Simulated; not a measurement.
# The band structure of 1T-MgF₂ monolayer in an electric field

1T-MgF₂ monolayer; a = 3.096 Å in the plane. Computed with PBE (a plane-wave cutoff of 420 eV and 18 × 18 × 1 k-points). The field stands at right angles to the layer. Each panel has its zero at its own valence-band top.

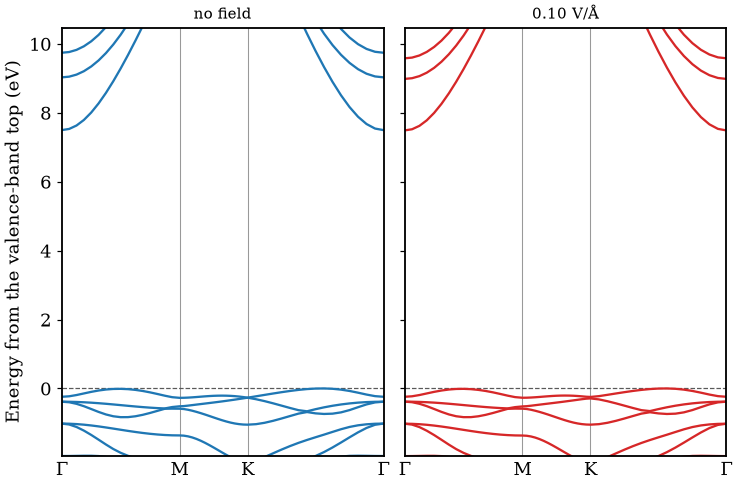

```
   field  gap on the path (eV)  smallest vertical gap (eV)                                     valence top  conduction bottom
no field                  7.50                        7.74  between Γ and K (about 44 % of the way from Γ)                  Γ
0.10 V/Å                  7.49                        7.73  between Γ and K (about 44 % of the way from Γ)                  Γ
```

The gap on this path changes by less than 0.01 eV. PBE as a rule gives too small a gap, so the measured one is probably larger.

What the underlying runs cost (PBE-D3(BJ), MgF2, 3 atoms, k-mesh 18×18×1, cutoff 420 eV), all on 2 threads of Arm Neoverse V1, shared host:

| run | wall time |
| --- | --- |
| SCF, bands and DOS | 10 s |
| SCF and bands | 9.7 s |
